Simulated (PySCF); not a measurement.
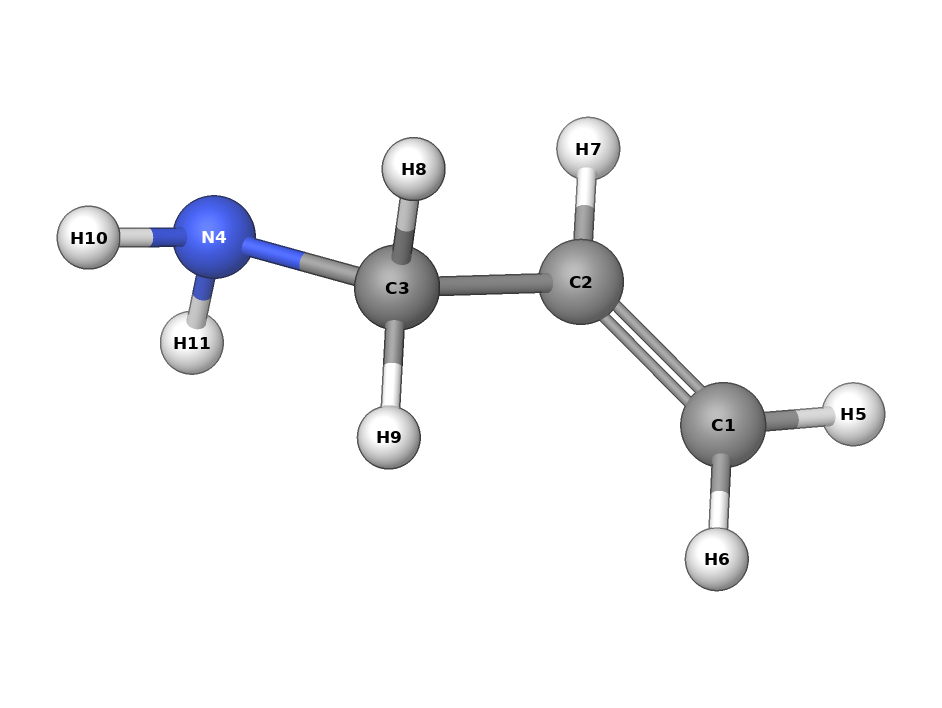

Computed geometry: GFN2-xTB optimisation. No frequency run is at hand to confirm it as a minimum. Method: delta-SCF UKS SCAN, pcX-2 on the ionised atom, pcseg-1 elsewhere, spin-free X2C (PySCF 2.14.0).

Give the core-electron binding energies (to vacuum) of C1 1s, C2 1s, C3 1s, N4 1s.

```json
{"atom": "C1", "level": "1s", "binding energy (eV)": "290.1"}
{"atom": "C2", "level": "1s", "binding energy (eV)": "290.4"}
{"atom": "C3", "level": "1s", "binding energy (eV)": "291.5"}
{"atom": "N4", "level": "1s", "binding energy (eV)": "404.9"}
```

Run time: the PySCF run behind this (11 atoms in its input) took 18 s on one thread (processor not recorded).
